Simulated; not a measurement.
**Sn: a trial structure relaxed**

Aim: relax Sn from this start, hcp type (P6_3/mmc, No. 194), and see where it ends.

Method: DFT r2SCAN, scalar-relativistic, plane waves, PAW.

## 1. The system as given

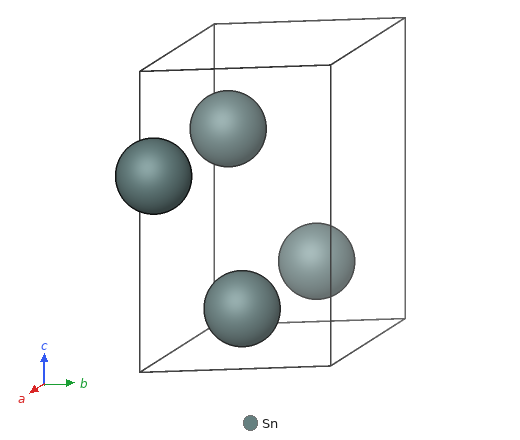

Start, viewed slightly off an axis; tin teal. 2×1×1 cells are drawn.

As a file:

```xyz
2
Lattice="3.8035 0.0000 0.0000 -1.9018 3.2939 0.0000 0.0000 0.0000 6.1733" Properties=species:S:1:pos:R:3 pbc="T T T"
Sn    0.0000    2.1960    1.5433
Sn    1.9018    1.0980    4.6300
```

## 2. Probe: one point at the start

input.yaml reads:

```yaml
crystal:
  lattice:
    - [3.8035057934, 0.0, 0.0]
    - [-1.9017528967, 3.2939326405, 0.0]
    - [0.0, 0.0, 6.1732913345]
  atoms:
    - { symbol: Sn, position: [0.3333333333, 0.6666666667, 0.25] }
    - { symbol: Sn, position: [0.6666666667, 0.3333333333, 0.75] }
basis:
  ecutwfc: 500
kpoints:
  mp_grid: { grid: [6, 6, 4] }
hamiltonian:
  xc: r2scan
scf:
  occupations: { method: gaussian, width: 0.1 }
  lower_state_search: "off"
output:
  forces: true
  stress: true
  eigenvalues: true
```

Output, shortened:

```text
Warning: RAYON_NUM_THREADS=1 ignored (pool sized by the plan → 1); use --threads N
[...]
Pseudopotentials: kind: paw
Pseudopotential: Sn, paw, valence charge 14, recommended cutoff 500 eV (meta_gga), Sn.paw
Functional definition: r2SCAN
[...]
Crystal: 2 atoms, lattice volume = 77.342 Å³
Basis set: ecut = 500 eV, 1973 PW (Γ), exchange–correlation on 120×120×192 points (64 copies of the dense FFT grid, shifted against one another)
Bands: 18, of which v1, the nominal top of the filled ones, is band 14 counted from 1 (13 counted from 0)
Symmetry: 24 space group operations
Space group: P63/mmc (ITA 194), of the structure as read, at distance tolerance 4.3e-5 Å
k-points: 21 of 144
[...]
SCF iter   1: F=-12075.921390 eV  HF=-12075.916715 eV  |F-HF|=4.67e-3  |Δ(HF+E_count)|=         —  Δρ=4.01e-3  dr2=8.04e-3  dr2_τ=2.82e-4  ethr=1.77e-3  ⟨swp⟩=6.0  Hψ=1957  notcnv=0
[...]
SCF iter   6: F=-12075.925176 eV  HF=-12075.925176 eV  |F-HF|=5.78e-8  |Δ(HF+E_count)|=   4.53e-7  Δρ=5.86e-6  dr2=3.62e-8  dr2_τ=2.13e-10  ethr=3.57e-10  ⟨swp⟩=7.8  Hψ=1788  notcnv=0
[...]
SCF converged after 6 iterations
Free energy (F): -12075.925176 eV
[...]
E sigma→0 (E₀):  -12075.917124 eV
Entropy (-TS):   -0.016102 eV (-8.051 meV/atom)
Fermi energy:    6.382065 eV
[...]
--- Forces (eV/Å), atoms counted from 1 ---
  atom   1  Sn    -0.00000000    -0.00000000    -0.00000000
  atom   2  Sn    -0.00000000     0.00000000     0.00000000
[...]
--- Stress (GPa, compression-positive) ---
       -7.554358       0.000000       0.000000
        0.000000      -7.554358       0.000000
        0.000000       0.000000      -7.954315
  P = ⅓ Tr σ = -7.6877 GPa (-76.877 kbar)
--- Band table (eV; the first three rows and the last of 21) ---
  k-point 0: bands = ["-15.8950", "-15.8950", "-15.8923", "-15.8923", "-15.8890", "-15.8836", "-15.8770", "-15.8770", "-15.8428", "-15.8428", "-3.0863", "-0.2318", "3.1923", "10.4584", "10.4584", "11.7071", "11.7071", "11.9466"]
[...]
```

Wall time 3 s (1 thread of an x86-64 CPU, shared host); peak memory 0.57 GiB.

Read-out: pressure -7.7 GPa, largest force 0.00 eV/Å, gap on this mesh none (metal). With stress or forces this large, a rough relaxation on a coarse mesh goes ahead of the careful one.

## 3. Coarse relaxation

input.yaml, as its differences from that of step 2:

```diff
@@ -21 +21,6 @@
   eigenvalues: true
+relax:
+  adjacent_minimum: "off"
+  f_tol: 0.04
+  max_steps: 70
+  cell: { stress_tol: 0.4 }
```

Output:

```text
Warning: RAYON_NUM_THREADS=1 ignored (pool sized by the plan → 1); use --threads N
Engine: dft, x86_64-unknown-linux-gnu
[... 3 set-up lines as earlier in the session ...]
  parameter k0 = 0.174
  parameter k1 = 0.065
  parameter a1 = 4.9479
  exchange = r2scan_x(k0 = k0, k1 = k1, a1 = a1)
  correlation = r2scan_c
Crystal: 2 atoms, lattice volume = 77.342 Å³
Basis set: ecut = 500 eV, 1973 PW (Γ), exchange–correlation on 120×120×192 points (64 copies of the dense FFT grid, shifted against one another)
Bands: 18, of which v1, the nominal top of the filled ones, is band 14 counted from 1 (13 counted from 0)
[... 2 set-up lines as earlier in the session ...]
k-points: 21 of 144
Non-local potential: Sn, projectors of the file, l = 0: 2, l = 1: 2, l = 2: 2, l = 3: 2
PAW form: soft (Blöchl's): semilocal exchange-correlation on the pseudo side does not see the compensation charge
PAW frozen core: Sn, regenerated for the run's functional (the file was generated under x = pbe(κ = 0.804, μ = 0.2195149727645171), c = pbe(β = 0.06672455060314922))
PAW one-centre angular grid: Sn, 590 points (default); XC on 249 of its mesh's 2787 points in the sphere
Initial density: superposition of atomic densities (neutral atoms: chi_scale 0, normalization atom), corrected by the library's trained network
Initial wavefunctions: pseudopotential atomic-orbital guess
Functional: x = r2scan, c = r2scan; τ floored in thin density (d = 2e-4 eV/Å³)
SCF iter   1: F=-12075.921390 eV  HF=-12075.916715 eV  |F-HF|=4.67e-3  |Δ(HF+E_count)|=         —  Δρ=4.01e-3  dr2=8.04e-3  dr2_τ=2.82e-4  ethr=1.77e-3  ⟨swp⟩=6.0  Hψ=1957  notcnv=0
preconditioner: auto → Resta (q_TF=auto, 2.303 Å⁻¹)  ε∞=4.4  [insulator: Δε(μ)=0.376 eV  Ē_g=6.505 eV  σ=0.100 eV  W_gap=0.53  n_scr=22 (ndim 8)  ℏωp=11.9 eV  f_vac=0.000  D(μ)=3.16/eV (n_scr^D=22)  ε∞_Penn≈4.4]
SCF iter   2: F=-12075.924941 eV  HF=-12075.924243 eV  |F-HF|=6.98e-4  |Δ(HF+E_count)|=   7.53e-3  Δρ=1.39e-3  dr2=1.02e-3  dr2_τ=5.73e-5  ethr=2.87e-5  ⟨swp⟩=2.0  Hψ=958  notcnv=0  defer=1
SCF iter   3: F=-12075.925113 eV  HF=-12075.924922 eV  |F-HF|=1.91e-4  |Δ(HF+E_count)|=   6.79e-4  Δρ=6.08e-4  dr2=2.65e-4  dr2_τ=6.61e-6  ethr=3.65e-6  ⟨swp⟩=2.0  Hψ=539  notcnv=0  defer=1
SCF iter   4: F=-12075.925173 eV  HF=-12075.925161 eV  |F-HF|=1.23e-5  |Δ(HF+E_count)|=   2.39e-4  Δρ=1.23e-4  dr2=1.74e-5  dr2_τ=5.52e-8  ethr=9.46e-7  ⟨swp⟩=3.0  Hψ=749  notcnv=0  defer=1
SCF iter   5: F=-12075.925176 eV  HF=-12075.925175 eV  |F-HF|=4.48e-7  |Δ(HF+E_count)|=   1.44e-5  Δρ=2.33e-5  dr2=2.81e-7  dr2_τ=4.88e-9  ethr=6.23e-8  ⟨swp⟩=2.0  Hψ=455  notcnv=0  defer=1
SCF iter   6: F=-12075.925176 eV  HF=-12075.925176 eV  |F-HF|=5.78e-8  |Δ(HF+E_count)|=   4.53e-7  Δρ=5.86e-6  dr2=3.62e-8  dr2_τ=2.13e-10  ethr=3.57e-10  ⟨swp⟩=7.8  Hψ=1788  notcnv=0
SCF 1 converged in 6 iterations: F = -12075.925176 eV  dr2 = 3.62e-8
relax step   1: F+E_penalty+E_count = -12075.92517562 eV  Δ(F+E_penalty+E_count) = +0.000e0 eV  max|allowed force component| = 6.476e-17 eV/Å  Δτ_max = 0.0000 Å  P = -7.688 GPa  Ω = 77.342 Å³  (6 SCF iters, dr2 threshold 1.00e-7 eV, accepted)
Crystal: 2 atoms, lattice volume = 67.004 Å³
Basis set: ecut = 500 eV, 1737 PW (Γ), exchange–correlation on 120×120×192 points (64 copies of the dense FFT grid, shifted against one another)
Initial density: handed on by an earlier stage of this run
Initial wavefunctions: those handed on with the density
iter 1 solved again at ethr=1.97e-6 eV; its pass at ethr=3.10e-3 eV (dr2=5.53e-4 eV) is discarded
SCF iter   1: F=-12076.395043 eV  HF=-12076.176828 eV  |F-HF|=2.18e-1  |Δ(HF+E_count)|=         —  Δρ=1.07e-3  dr2=5.49e-4  dr2_τ=7.99e-2  ethr=1.97e-6  ⟨swp⟩=3.1  Hψ=2841  notcnv=0
preconditioner: auto → Kerker (q_TF=auto, 2.359 Å⁻¹)  [metal: Δε(μ)=0.100 eV  Ē_g=20.020 eV  σ=0.100 eV  W_gap=0.47  n_scr=22 (ndim 8)  ℏωp=24.0 eV  f_vac=0.000  D(μ)=2.75/eV (n_scr^D=22)]
SCF iter   2: F=-12076.403926 eV  HF=-12076.403234 eV  |F-HF|=6.92e-4  |Δ(HF+E_count)|=   2.26e-1  Δρ=1.49e-3  dr2=1.12e-3  dr2_τ=1.27e-5  ethr=1.96e-6  ⟨swp⟩=3.0  Hψ=929  notcnv=0
preconditioner: auto → Resta (q_TF=auto, 2.359 Å⁻¹)  ε∞=2.4  [insulator: Δε(μ)=0.134 eV  Ē_g=19.959 eV  σ=0.100 eV  W_gap=0.59  n_scr=22 (ndim 8)  ℏωp=24.0 eV  f_vac=0.000  D(μ)=2.40/eV (n_scr^D=22)  ε∞_Penn≈2.4]
SCF iter   3: F=-12076.404174 eV  HF=-12076.403919 eV  |F-HF|=2.56e-4  |Δ(HF+E_count)|=   6.84e-4  Δρ=8.67e-4  dr2=3.08e-4  dr2_τ=3.56e-6  ethr=1.96e-6  ⟨swp⟩=2.0  Hψ=756  notcnv=0
SCF iter   4: F=-12076.404231 eV  HF=-12076.404205 eV  |F-HF|=2.60e-5  |Δ(HF+E_count)|=   2.86e-4  Δρ=2.22e-4  dr2=1.46e-5  dr2_τ=1.16e-6  ethr=1.10e-6  ⟨swp⟩=3.0  Hψ=756  notcnv=0
SCF iter   5: F=-12076.404236 eV  HF=-12076.404234 eV  |F-HF|=2.13e-6  |Δ(HF+E_count)|=   2.89e-5  Δρ=4.76e-5  dr2=8.14e-7  dr2_τ=1.28e-8  ethr=5.22e-8  ⟨swp⟩=2.1  Hψ=482  notcnv=0
SCF iter   6: F=-12076.404237 eV  HF=-12076.404236 eV  |F-HF|=1.54e-7  |Δ(HF+E_count)|=   2.49e-6  Δρ=2.15e-5  dr2=2.50e-7  dr2_τ=2.93e-9  ethr=7.14e-10  ⟨swp⟩=7.1  Hψ=1703  notcnv=0
SCF iter   7: F=-12076.404237 eV  HF=-12076.404237 eV  |F-HF|=9.82e-8  |Δ(HF+E_count)|=   1.07e-7  Δρ=1.47e-5  dr2=1.18e-7  dr2_τ=1.84e-9  ethr=7.14e-10  ⟨swp⟩=4.3  Hψ=1140  notcnv=0
SCF 2 converged in 7 iterations: F = -12076.404237 eV  dr2 = 1.18e-7
relax step   2: F+E_penalty+E_count = -12076.40423662 eV  Δ(F+E_penalty+E_count) = -4.791e-1 eV  max|allowed force component| = 6.939e-17 eV/Å  Δτ_max = 0.0000 Å  P = -7.109 GPa  Ω = 67.004 Å³  energy of the carried Pulay correction = +1.593e-4 eV  (7 SCF iters, dr2 threshold 2.00e-7 eV, accepted)
Crystal: 2 atoms, lattice volume = 57.734 Å³
Basis set: ecut = 500 eV, 1473 PW (Γ), exchange–correlation on 120×120×192 points (64 copies of the dense FFT grid, shifted against one another)
iter 1 solved again at ethr=8.55e-7 eV; its pass at ethr=3.10e-3 eV (dr2=2.39e-4 eV) is discarded
SCF iter   1: F=-12076.721702 eV  HF=-12076.505207 eV  |F-HF|=2.16e-1  |Δ(HF+E_count)|=         —  Δρ=6.16e-4  dr2=1.49e-4  dr2_τ=8.97e-2  ethr=8.55e-7  ⟨swp⟩=2.9  Hψ=2846  notcnv=0
preconditioner: auto → Resta (q_TF=auto, 2.418 Å⁻¹)  ε∞=2.6  [insulator: Δε(μ)=0.458 eV  Ē_g=20.547 eV  σ=0.100 eV  W_gap=0.65  n_scr=22 (ndim 8)  ℏωp=25.9 eV  f_vac=0.000  D(μ)=1.47/eV (n_scr^D=8)  ε∞_Penn≈2.6]
SCF iter   2: F=-12076.730665 eV  HF=-12076.729971 eV  |F-HF|=6.93e-4  |Δ(HF+E_count)|=   2.25e-1  Δρ=1.36e-3  dr2=7.99e-4  dr2_τ=9.43e-6  ethr=5.31e-7  ⟨swp⟩=3.9  Hψ=945  notcnv=0  recentre
SCF iter   3: F=-12076.730650 eV  HF=-12076.730099 eV  |F-HF|=5.51e-4  |Δ(HF+E_count)|=   1.28e-4  Δρ=1.27e-3  dr2=7.47e-4  dr2_τ=8.46e-6  ethr=5.31e-7  ⟨swp⟩=1.0  Hψ=378  notcnv=0
SCF iter   4: F=-12076.730652 eV  HF=-12076.730083 eV  |F-HF|=5.69e-4  |Δ(HF+E_count)|=   1.57e-5  Δρ=1.26e-3  dr2=6.99e-4  dr2_τ=1.07e-5  ethr=5.31e-7  ⟨swp⟩=2.0  Hψ=461  notcnv=0
SCF iter   5: F=-12076.730656 eV  HF=-12076.730107 eV  |F-HF|=5.49e-4  |Δ(HF+E_count)|=   2.41e-5  Δρ=1.24e-3  dr2=6.69e-4  dr2_τ=9.71e-6  ethr=5.31e-7  ⟨swp⟩=1.0  Hψ=378  notcnv=0
SCF iter   6: F=-12076.730669 eV  HF=-12076.730146 eV  |F-HF|=5.22e-4  |Δ(HF+E_count)|=   3.91e-5  Δρ=1.21e-3  dr2=6.32e-4  dr2_τ=9.28e-6  ethr=5.31e-7  ⟨swp⟩=1.0  Hψ=378  notcnv=0
SCF iter   7: F=-12076.730700 eV  HF=-12076.730237 eV  |F-HF|=4.63e-4  |Δ(HF+E_count)|=   9.03e-5  Δρ=1.13e-3  dr2=5.55e-4  dr2_τ=8.08e-6  ethr=5.31e-7  ⟨swp⟩=1.0  Hψ=378  notcnv=0
SCF iter   8: F=-12076.730719 eV  HF=-12076.730285 eV  |F-HF|=4.34e-4  |Δ(HF+E_count)|=   4.79e-5  Δρ=1.09e-3  dr2=5.09e-4  dr2_τ=7.29e-6  ethr=5.31e-7  ⟨swp⟩=1.0  Hψ=378  notcnv=0
SCF iter   9: F=-12076.730766 eV  HF=-12076.730435 eV  |F-HF|=3.31e-4  |Δ(HF+E_count)|=   1.51e-4  Δρ=9.49e-4  dr2=3.86e-4  dr2_τ=5.64e-6  ethr=5.31e-7  ⟨swp⟩=1.1  Hψ=384  notcnv=0
SCF iter  10: F=-12076.730782 eV  HF=-12076.730462 eV  |F-HF|=3.21e-4  |Δ(HF+E_count)|=   2.63e-5  Δρ=8.99e-4  dr2=3.31e-4  dr2_τ=5.14e-6  ethr=5.31e-7  ⟨swp⟩=1.0  Hψ=378  notcnv=0
SCF iter  11: F=-12076.730851 eV  HF=-12076.730703 eV  |F-HF|=1.48e-4  |Δ(HF+E_count)|=   2.41e-4  Δρ=7.89e-4  dr2=2.36e-4  dr2_τ=4.63e-6  ethr=5.31e-7  ⟨swp⟩=2.1  Hψ=495  notcnv=0
SCF iter  12: F=-12076.730910 eV  HF=-12076.730883 eV  |F-HF|=2.75e-5  |Δ(HF+E_count)|=   1.80e-4  Δρ=2.20e-4  dr2=1.66e-5  dr2_τ=2.30e-7  ethr=5.31e-7  ⟨swp⟩=2.3  Hψ=673  notcnv=0
SCF iter  13: F=-12076.730913 eV  HF=-12076.730903 eV  |F-HF|=9.72e-6  |Δ(HF+E_count)|=   2.05e-5  Δρ=1.00e-4  dr2=4.49e-6  dr2_τ=5.77e-8  ethr=5.94e-8  ⟨swp⟩=3.0  Hψ=675  notcnv=0
SCF iter  14: F=-12076.730915 eV  HF=-12076.730911 eV  |F-HF|=3.78e-6  |Δ(HF+E_count)|=   7.69e-6  Δρ=5.68e-5  dr2=1.45e-6  dr2_τ=1.72e-8  ethr=1.60e-8  ⟨swp⟩=2.0  Hψ=461  notcnv=0
SCF iter  15: F=-12076.730916 eV  HF=-12076.730916 eV  |F-HF|=5.05e-8  |Δ(HF+E_count)|=   4.52e-6  Δρ=6.01e-6  dr2=1.43e-8  dr2_τ=4.33e-10  ethr=7.14e-10  ⟨swp⟩=4.4  Hψ=1841  notcnv=0
SCF 3 converged in 15 iterations: F = -12076.730916 eV  dr2 = 1.43e-8
relax step   3: F+E_penalty+E_count = -12076.73091558 eV  Δ(F+E_penalty+E_count) = -3.267e-1 eV  max|allowed force component| = 2.313e-17 eV/Å  Δτ_max = 0.0000 Å  P = -3.523 GPa  Ω = 57.734 Å³  energy of the carried Pulay correction = +3.232e-4 eV  (15 SCF iters, dr2 threshold 2.00e-7 eV, accepted)
[... 11 lines left out ...]
relax step   4: F+E_penalty+E_count = -12076.75196291 eV  Δ(F+E_penalty+E_count) = -2.105e-2 eV  max|allowed force component| = 1.480e-16 eV/Å  Δτ_max = 0.0000 Å  P = +3.266 GPa  Ω = 50.732 Å³  energy of the carried Pulay correction = +4.630e-4 eV  (6 SCF iters, dr2 threshold 2.00e-7 eV, accepted)
[... 10 lines left out ...]
relax step   5: F+E_penalty+E_count = -12076.78408225 eV  Δ(F+E_penalty+E_count) = -3.212e-2 eV  max|allowed force component| = 6.014e-17 eV/Å  Δτ_max = 0.0000 Å  P = -0.098 GPa  Ω = 53.432 Å³  energy of the carried Pulay correction = +4.072e-4 eV  (5 SCF iters, dr2 threshold 2.00e-7 eV, accepted)
[... 9 lines left out ...]
relax step   6: F+E_penalty+E_count = -12076.78449920 eV  Δ(F+E_penalty+E_count) = -4.170e-4 eV  max|allowed force component| = 3.793e-16 eV/Å  Δτ_max = 0.0000 Å  P = +0.037 GPa  Ω = 53.251 Å³  energy of the carried Pulay correction = +4.107e-4 eV  (4 SCF iters, dr2 threshold 2.00e-7 eV, accepted)
Basis set: ecut = 500 eV, 1327 PW (Γ), exchange–correlation on 100×100×160 points (64 copies of the dense FFT grid, shifted against one another)
Initial wavefunctions: pseudopotential atomic-orbital guess (no wavefunctions were taken with the density)
iter 1 solved again at ethr=3.19e-7 eV; its pass at ethr=3.10e-3 eV (dr2=8.94e-5 eV) is discarded
SCF iter   1: F=-12076.784178 eV  HF=-12076.784175 eV  |F-HF|=3.52e-6  |Δ(HF+E_count)|=         —  Δρ=5.13e-5  dr2=1.84e-7  dr2_τ=1.06e-6  ethr=3.19e-7  ⟨swp⟩=2.6  Hψ=2901  notcnv=0
preconditioner: auto → Resta (q_TF=auto, 2.451 Å⁻¹)  ε∞=2.7  [insulator: Δε(μ)=0.479 eV  Ē_g=20.832 eV  σ=0.100 eV  W_gap=0.51  n_scr=22 (ndim 8)  ℏωp=26.9 eV  f_vac=0.000  D(μ)=0.99/eV (n_scr^D=2)  ε∞_Penn≈2.7]
SCF iter   2: F=-12076.784175 eV  HF=-12076.784174 eV  |F-HF|=7.76e-7  |Δ(HF+E_count)|=   7.90e-7  Δρ=2.68e-5  dr2=6.70e-8  dr2_τ=1.59e-8  ethr=6.58e-10  ⟨swp⟩=2.1  Hψ=674  notcnv=0
SCF iter   3: F=-12076.784175 eV  HF=-12076.784175 eV  |F-HF|=8.10e-9  |Δ(HF+E_count)|=   7.98e-7  Δρ=3.04e-6  dr2=3.30e-9  dr2_τ=1.52e-10  ethr=2.39e-10  ⟨swp⟩=2.9  Hψ=671  notcnv=0
SCF iter   4: F=-12076.784175 eV  HF=-12076.784175 eV  |F-HF|=2.36e-10  |Δ(HF+E_count)|=   9.01e-9  Δρ=6.01e-7  dr2=1.50e-10  dr2_τ=5.57e-12  ethr=4.57e-12  ⟨swp⟩=5.4  Hψ=1493  notcnv=0
SCF 7 converged in 4 iterations: F = -12076.784175 eV  dr2 = 1.50e-10
relax step   7: F+E_penalty+E_count = -12076.78417462 eV  Δ(F+E_penalty+E_count) = +3.246e-4 eV  max|allowed force component| = 4.048e-16 eV/Å  Δτ_max = 0.0000 Å  P = +0.041 GPa  Ω = 53.251 Å³  stress off target by 3.30e-1 GPa  SCF on the basis re-selected at this cell (its energy is not comparable with the rows above)  (4 SCF iters)
basis re-selected at this cell: Δ(F+E_penalty+E_count) = +3.246e-4 eV, ΔP = +0.004 GPa vs the last step (what re-selecting the basis moved, of the pressure what is left beyond the Pulay correction that the steps carried, after the strain that the cell walked since its last selection, with what the two solves' SCF thresholds leave and, on support functions, any second-order correction that the steps lacked; it is no measure of the basis error at this ecutwfc). The dense FFT grid was sized anew with the basis: this SCF ran on 25×25×40 points, the steps before it on 30×30×48, so part of this shift can come from that change (see relax.cell in the input reference). This SCF's stress stands 3.30e-1 GPa from its target on what of the cell is left free (relax.cell.stress_tol is 4.00e-1 GPa) and its largest allowed force component is 4.05e-16 eV/Å (relax.f_tol is 4.00e-2 eV/Å): within both
SCF converged after 4 iterations
Free energy (F): -12076.784175 eV
Harris-Foulkes:  -12076.784175 eV  (|F-HF|=2.36e-10)
Internal energy: -12076.779215 eV  (E = F + TS)
E sigma→0 (E₀):  -12076.781695 eV
Entropy (-TS):   -0.004960 eV (-2.480 meV/atom)
Fermi energy:    11.342631 eV
--- Per-component energies (eV) ---
  E_band       = -172.556871
  E_kinetic    = 371.635185
  E_local      = -1618.004383  (includes V_loc(G=0)·N_el)
  E_nonlocal   = -66.201569
  E_hartree    = 1029.862807
  E_xc         = -749.957468
  E_vxc        = -209.962100  (∫ρ·V_xc dr)
  E_paw        = -8315.794146  (= ΣΔE_a)
  E_vpaw       = -723.296345  (= ΣTr[D̂ρ^β])
  E_aug_tail   = -0.000001  (compensation charges beyond the density's cutoff)
  E_vtau       = 13.547088  (kinetic-family band-sum trace: ∫τ·v_τ [+ j·A + Jᵃ·Aᵃ] dr)
  E_ewald      = -2729.790280
  E_core_change = 1.470640  (= ΣΔE_core)
  E_smearing   = -0.004960  (= −TS)
  E_closure    = -0.000000  (closes the sum)
  Σ components = -12076.784175   (vs F -12076.784175, Δ=0.00e0)
--- Forces (eV/Å), atoms counted from 1 ---
  atom   1  Sn     0.00000000     0.00000000     0.00000000
  atom   2  Sn     0.00000000    -0.00000000    -0.00000000
  max |Σ_I F_I| component: 4.63e-17 eV/Å
--- Stress (GPa, compression-positive) ---
       -0.103474      -0.000000       0.000000
       -0.000000      -0.103474      -0.000000
        0.000000      -0.000000       0.329728
  P = ⅓ Tr σ = 0.0409 GPa (0.409 kbar)
--- Band table (eV; the first three rows and the last of 21) ---
  k-point 0: bands = ["-11.2147", "-11.2103", "-11.2036", "-11.2036", "-11.1910", "-11.1910", "-11.1571", "-11.1571", "-11.0459", "-11.0459", "-0.7309", "4.0984", "6.1364", "17.2719", "17.2719", "19.2079", "19.2079", "19.7718"]
  k-point 1: bands = ["-11.2134", "-11.2134", "-11.2129", "-11.2096", "-11.1991", "-11.1991", "-11.1292", "-11.1292", "-11.0560", "-11.0560", "-0.3806", "2.4015", "8.5315", "16.5981", "17.5570", "17.5570", "18.9883", "18.9883"]
  k-point 2: bands = ["-11.2126", "-11.2126", "-11.2126", "-11.2126", "-11.2100", "-11.2100", "-11.0863", "-11.0863", "-11.0863", "-11.0863", "0.6726", "0.6726", "12.3169", "12.3169", "18.2859", "18.2859", "18.2859", "18.2859"]
  k-point 20: bands = ["-11.2274", "-11.2274", "-11.1582", "-11.1582", "-11.1256", "-11.1256", "-11.1232", "-11.1232", "-11.0389", "-11.0389", "5.8243", "5.8243", "7.9022", "7.9022", "9.0505", "9.0505", "16.6757", "16.6757"]
--- Relaxed structure (6 steps of the walk, 6 accepted, 1 SCFs on fresh bases) ---
  F+E_penalty+E_count = -12076.78417462 eV   max|allowed force component| = 4.048e-16 eV/Å   (the final SCF, on the basis selected at the relaxed cell)
  cell:  # Å, volume = 53.2509 Å³
    - [3.356677097603057, -1.1462027665908912e-32, -5.8456341096135465e-33]
    - [-1.6783385488015286, 2.906967638825665, -1.4229496781892014e-17]
    - [-6.511217273833199e-33, -2.6668070894210238e-17, 5.457290201884738]
  atoms:
    - { symbol: Sn, position: [0.33333333333333337, 0.6666666666666667, 0.25000000000000006] }
    - { symbol: Sn, position: [0.6666666666666665, 0.33333333333333337, 0.7500000000000001] }
```

It took 19 s on 1 thread of an x86-64 CPU, shared host; peak memory 0.59 GiB.

Step by step:

```csv
step,energy from step 1 (eV/cell),largest force component (eV/Å),pressure (GPa),volume (Å³)
1,0.0000,0.0000,-7.69,77.34
2,-0.4791,0.0000,-7.11,67.00
3,-0.8057,0.0000,-3.52,57.73
4,-0.8268,0.0000,3.27,50.73
5,-0.8589,0.0000,-0.10,53.43
6,-0.8593,0.0000,0.04,53.25
7,-0.8590,0.0000,0.04,53.25
```

Step 1 is the start. Step 7 repeats the geometry before it on a plane-wave basis chosen anew for that cell, so its energy need not be comparable with the rows above.

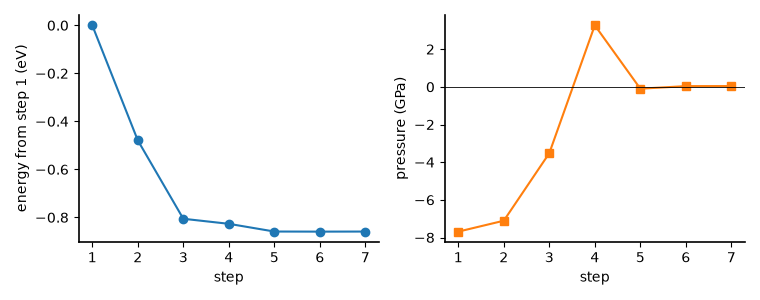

Energy and pressure along the relaxation.

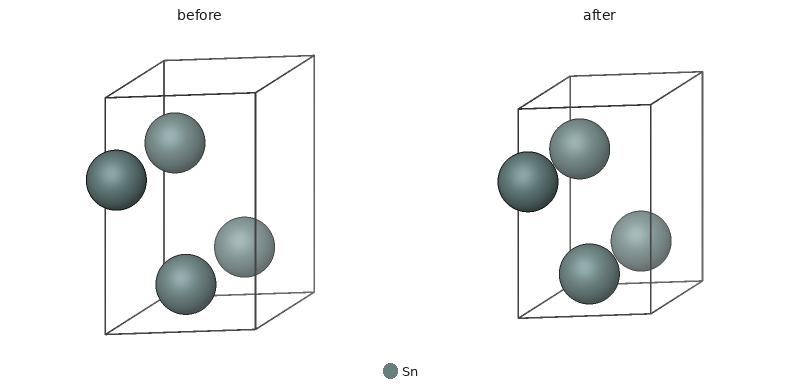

Before and after, at one scale.

|  | before | after | change |
| --- | --- | --- | --- |
| a (Å) | 3.804 | 3.357 | -11.7 % |
| b (Å) | 3.804 | 3.357 | -11.7 % |
| c (Å) | 6.173 | 5.457 | -11.6 % |
| volume (Å³/atom) | 38.67 | 26.63 | -31.1 % |
| shortest distance (Å) | 3.788 | 3.347 | -11.6 % |
| space group (0.01 Å) | P6_3/mmc | P6_3/mmc | same |

The run keeps the 24 symmetry operations of the start, so it could not have lowered the symmetry.

(Continued in part 2 of 2.)
